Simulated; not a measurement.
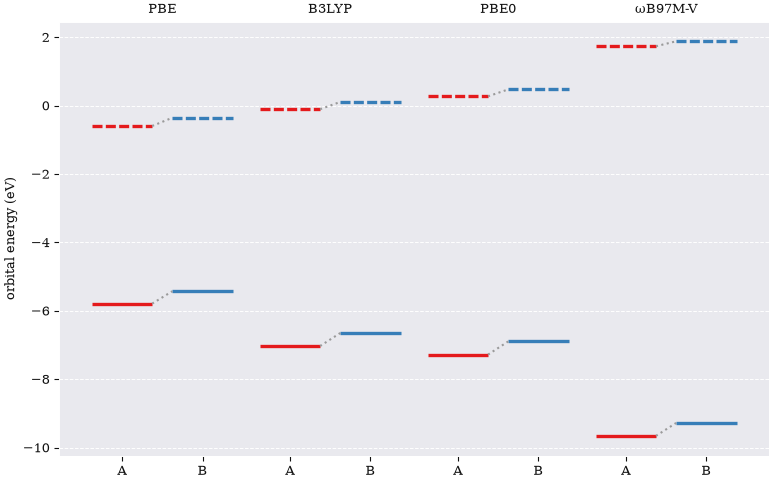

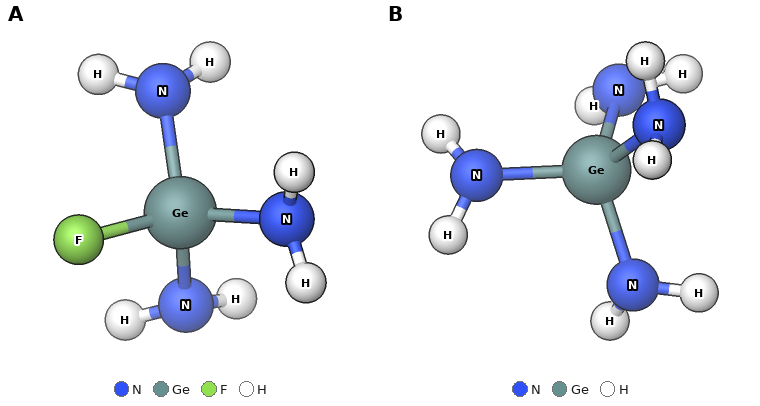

One change: A, GeN₃H₆F (SMILES [NH2][Ge]([NH2])([NH2])[F]), becomes B, GeN₄H₈ (SMILES [NH2][Ge]([NH2])([NH2])[NH2]). F on Ge is replaced by NH₂. HOMO (solid) and LUMO (dashed) computed in def2-TZVPP at PBE0-D4/def2-TZVP geometries, both minima by their frequencies, gas phase. Empty levels above zero depend strongly on the basis.

### What does the change do to HOMO and LUMO?

PBE: the HOMO rises by 0.36 eV, the LUMO rises by 0.24 eV, and the separation goes from 5.19 to 5.07 eV. B3LYP: the HOMO rises by 0.38 eV, the LUMO rises by 0.21 eV, and the separation goes from 6.92 to 6.76 eV. PBE0: the HOMO rises by 0.38 eV, the LUMO rises by 0.20 eV, and the separation goes from 7.55 to 7.37 eV. ωB97M-V: the HOMO rises by 0.38 eV, the LUMO rises by 0.15 eV, and the separation goes from 11.39 to 11.16 eV.

### Do the functionals agree on the effect?

They agree on the direction for both levels; the HOMO shift lies between 0.36 and 0.38 eV and the LUMO shift between 0.15 and 0.24 eV, while the separations themselves differ by up to 6.2 eV between functionals.
